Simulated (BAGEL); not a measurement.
# CH2N2 (cyanamide) at 3 levels

Wanted: a comparison of 3 runs (HF/STO-3G, HF/3-21G, HF/def2-TZVP) of CH2N2 (cyanamide). 

The results are computed with BAGEL 1.2.2.

## 1. Starting point

The species is CH2N2 (5 atoms), meant as a singlet with charge 0. SMILES: `N#CN`. One bond was lengthened or shortened from a relaxed shape.

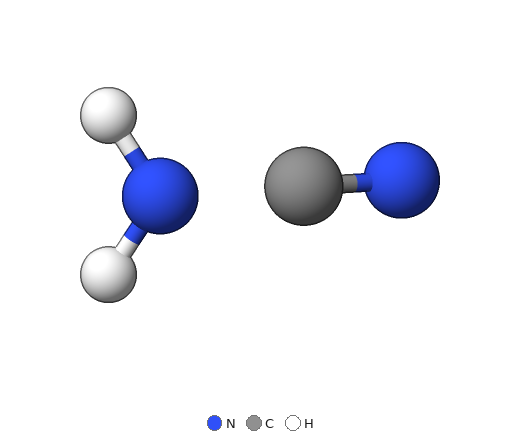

Viewed from a chosen angle; nitrogen blue, carbon grey, hydrogen white.

## 2. The energy at HF/STO-3G (density fitting with cc-pvqz-jkfit) (run 1)

input.json

```json
{ "bagel": [

{
  "title": "molecule",
  "basis": "sto-3g",
  "df_basis": "cc-pvqz-jkfit",
  "angstrom": true,
  "geometry": [
    { "atom": "N", "xyz": [    0.515226,   -1.521827,    1.650041 ] },
    { "atom": "C", "xyz": [    0.284156,   -0.775087,    0.800881 ] },
    { "atom": "N", "xyz": [   -0.007960,    0.313840,   -0.518670 ] },
    { "atom": "H", "xyz": [   -0.900000,    0.205110,   -0.976640 ] },
    { "atom": "H", "xyz": [    0.243420,    1.275350,   -0.346570 ] }
  ]
},
{
  "title": "hf"
},
{
  "title": "print",
  "file": "orbitals.molden",
  "orbitals": true
}

]}
```

Run with:

```sh
$ BAGEL_NUM_THREADS=1 BAGEL input.json > input.out
```

The program printed:

```text
* using 1 threads per process

  ===============================================================
  ===============================================================

  *** Geometry ***

  { "atom" : "N", "xyz" : [      0.973636,     -2.875836,      3.118126 ] },
  { "atom" : "C", "xyz" : [      0.536977,     -1.464702,      1.513446 ] },
  { "atom" : "N", "xyz" : [     -0.015042,      0.593072,     -0.980144 ] },
  { "atom" : "H", "xyz" : [     -1.700754,      0.387602,     -1.845582 ] },
  { "atom" : "H", "xyz" : [      0.459997,      2.410062,     -0.654922 ] },

  Number of auxiliary basis functions:      420

  Since a DF basis is specified, we compute 2- and 3-index integrals:
    o Being stored without compression. Storage requirement is 0.001 GB

  Number of basis functions:       17
  Number of electrons      :       22

    * METHOD: MOLECULE                             0.09

  *** RHF ***

  === Nuclear Repulsion ===
    53.5473705191

      * DIIS with orbital gradients will be used.

  === RHF iteration (sto-3g) ===
      0       -145.81514033          0.03968831           0.00
      1       -145.84088404          0.03749010           0.00
      2       -145.92006450          0.00330493           0.00
      3       -145.92226944          0.00102226           0.00
      4       -145.92250676          0.00032027           0.00
      5       -145.92253636          0.00010235           0.00
      6       -145.92254006          0.00004094           0.00
      7       -145.92254065          0.00000718           0.00
      8       -145.92254066          0.00000357           0.00
      9       -145.92254066          0.00000152           0.00
     10       -145.92254066          0.00000061           0.00
     11       -145.92254066          0.00000015           0.00
     12       -145.92254066          0.00000006           0.00
     13       -145.92254066          0.00000002           0.00
     14       -145.92254066          0.00000001           0.00
     15       -145.92254066          0.00000001           0.00
    * SCF iteration converged.

    * Permanent dipole moment:
           (    0.621506,    -1.074470,     0.697261) a.u.

    * METHOD: HF                                   0.09

    * METHOD: PRINT                                0.00

  ===============================================================
```

Run time: 0.36 s. Hardware: 1 thread of Arm Neoverse V2, shared host; peak memory 0.083 GiB.

## 3. A single-point energy at HF/3-21G (density fitting with cc-pvqz-jkfit) (run 2)

input.json

```json
{ "bagel" : [

{
  "title" : "molecule",
  "basis" : "3-21g",
  "df_basis" : "cc-pvqz-jkfit",
  "angstrom" : true,
  "geometry" : [
    { "atom" : "N", "xyz" : [    0.515226,   -1.521827,    1.650041 ] },
    { "atom" : "C", "xyz" : [    0.284156,   -0.775087,    0.800881 ] },
    { "atom" : "N", "xyz" : [   -0.007960,    0.313840,   -0.518670 ] },
    { "atom" : "H", "xyz" : [   -0.900000,    0.205110,   -0.976640 ] },
    { "atom" : "H", "xyz" : [    0.243420,    1.275350,   -0.346570 ] }
  ]
},
{ "title" : "hf" },
{ "title" : "print", "file" : "orbitals.molden", "orbitals" : true }

]}
```

Run with:

```sh
$ BAGEL_NUM_THREADS=1 BAGEL input.json > input.out
```

The program printed:

```text
* using 1 threads per process

  ===============================================================
  ===============================================================

  *** Geometry ***

  { "atom" : "N", "xyz" : [      0.973636,     -2.875836,      3.118126 ] },
  { "atom" : "C", "xyz" : [      0.536977,     -1.464702,      1.513446 ] },
  { "atom" : "N", "xyz" : [     -0.015042,      0.593072,     -0.980144 ] },
  { "atom" : "H", "xyz" : [     -1.700754,      0.387602,     -1.845582 ] },
  { "atom" : "H", "xyz" : [      0.459997,      2.410062,     -0.654922 ] },

  Number of auxiliary basis functions:      420

  Since a DF basis is specified, we compute 2- and 3-index integrals:
    o Being stored without compression. Storage requirement is 0.003 GB

  Number of basis functions:       31
  Number of electrons      :       22

    * METHOD: MOLECULE                             0.09

  *** RHF ***

  === Nuclear Repulsion ===
    53.5473705191

      * DIIS with orbital gradients will be used.

  === RHF iteration (3-21g) ===
      0       -146.85849336          0.04383120           0.01
      1       -146.90773923          0.03986725           0.01
      2       -147.00414180          0.00476862           0.01
      3       -147.00745317          0.00235773           0.01
      4       -147.00833431          0.00054593           0.01
      5       -147.00840417          0.00014473           0.01
      6       -147.00840910          0.00005306           0.01
      7       -147.00840991          0.00002801           0.01
      8       -147.00841018          0.00001660           0.01
      9       -147.00841023          0.00000716           0.01
     10       -147.00841025          0.00000232           0.01
     11       -147.00841025          0.00000112           0.01
     12       -147.00841025          0.00000045           0.01
     13       -147.00841025          0.00000016           0.01
     14       -147.00841025          0.00000008           0.01
     15       -147.00841025          0.00000003           0.01
     16       -147.00841025          0.00000002           0.01
     17       -147.00841025          0.00000001           0.01
    * SCF iteration converged.

    * Permanent dipole moment:
           (    0.736585,    -1.315772,     0.898296) a.u.

    * METHOD: HF                                   0.16

    * METHOD: PRINT                                0.00

  ===============================================================
```

Run time: 0.42 s. Hardware: 1 thread of Arm Neoverse V2, shared host; peak memory 0.083 GiB.

## 4. The energy at HF/def2-TZVP (density fitting with cc-pvqz-jkfit) (run 3)

job.json

```json
{ "bagel": [

{
  "title": "molecule",
  "basis": "def2-tzvp.json",
  "df_basis": "cc-pvqz-jkfit",
  "angstrom": "true",
  "geometry": [
    { "atom": "N", "xyz": [    0.515226,   -1.521827,    1.650041 ] },
    { "atom": "C", "xyz": [    0.284156,   -0.775087,    0.800881 ] },
    { "atom": "N", "xyz": [   -0.007960,    0.313840,   -0.518670 ] },
    { "atom": "H", "xyz": [   -0.900000,    0.205110,   -0.976640 ] },
    { "atom": "H", "xyz": [    0.243420,    1.275350,   -0.346570 ] }
  ]
},
{
  "title": "hf"
},
{
  "title": "print",
  "file": "orbitals.molden",
  "orbitals": "true"
}

]}
```

The basis set def2-TZVP is read from a file made from the Basis Set Exchange's data (not shown).

Run with:

```sh
$ BAGEL_NUM_THREADS=1 BAGEL job.json > job.out
```

The program printed:

```text
* using 1 threads per process

  ===============================================================
  ===============================================================

  *** Geometry ***

  { "atom" : "N", "xyz" : [      0.973636,     -2.875836,      3.118126 ] },
  { "atom" : "C", "xyz" : [      0.536977,     -1.464702,      1.513446 ] },
  { "atom" : "N", "xyz" : [     -0.015042,      0.593072,     -0.980144 ] },
  { "atom" : "H", "xyz" : [     -1.700754,      0.387602,     -1.845582 ] },
  { "atom" : "H", "xyz" : [      0.459997,      2.410062,     -0.654922 ] },

  Number of auxiliary basis functions:      420

  Since a DF basis is specified, we compute 2- and 3-index integrals:
    o Being stored without compression. Storage requirement is 0.037 GB

  Number of basis functions:      105
  Number of electrons      :       22

    * METHOD: MOLECULE                             0.16

  *** RHF ***

  === Nuclear Repulsion ===
    53.5473705191

      * DIIS with orbital gradients will be used.

  === RHF iteration (def2-tzvp.json) ===
      0       -147.72716078          0.02081879           0.03
      1       -147.81023577          0.01615366           0.04
      2       -147.88767065          0.00287426           0.04
      3       -147.89187783          0.00129542           0.04
      4       -147.89293364          0.00036434           0.04
      5       -147.89302997          0.00014321           0.04
      6       -147.89304552          0.00005048           0.04
      7       -147.89304767          0.00001609           0.03
      8       -147.89304783          0.00001037           0.03
      9       -147.89304788          0.00000461           0.04
     10       -147.89304790          0.00000237           0.04
     11       -147.89304791          0.00000103           0.04
     12       -147.89304791          0.00000040           0.04
     13       -147.89304791          0.00000015           0.04
     14       -147.89304791          0.00000007           0.04
     15       -147.89304791          0.00000004           0.04
     16       -147.89304791          0.00000001           0.04
     17       -147.89304791          0.00000001           0.04
    * SCF iteration converged.

    * Permanent dipole moment:
           (    0.653602,    -1.298483,     1.019528) a.u.

    * METHOD: HF                                   0.75

    * METHOD: PRINT                                0.02

  ===============================================================
```

It took 1.1 s on 1 thread of Arm Neoverse V2, shared host; peak memory 0.1 GiB.

## 5. Overview of the runs

```
run                                              level  energy (Eh)  dipole moment (D)  HOMO energy (eV)  LUMO energy (eV)  wall time
  1     HF/STO-3G (density fitting with cc-pvqz-jkfit)  -145.922541               3.62            -10.03              7.63     0.36 s
  2      HF/3-21G (density fitting with cc-pvqz-jkfit)  -147.008410               4.46            -11.85              3.74     0.42 s
  3  HF/def2-TZVP (density fitting with cc-pvqz-jkfit)  -147.893048               4.51            -12.29              2.07      1.1 s
```

## 6. Summary of results

| quantity | value |
| --- | --- |
| run 3: total energy | -147.89305 Eh |
| run 3: dipole moment | 4.51 D |
| run 3: HOMO energy | -12.29 eV |
| run 3: LUMO energy | 2.07 eV |
| run 3: HOMO–LUMO gap | 14.36 eV |

In words: The dipole moment (its size) runs from 3.62 D (HF/STO-3G) to 4.51 D (HF/def2-TZVP). The HOMO–LUMO gap runs from 14.36 eV (HF/def2-TZVP) to 17.66 eV (HF/STO-3G). In run 1 the basis is minimal, so the values are rough. All runs together took 1.9 s, the longest 1.1 s.
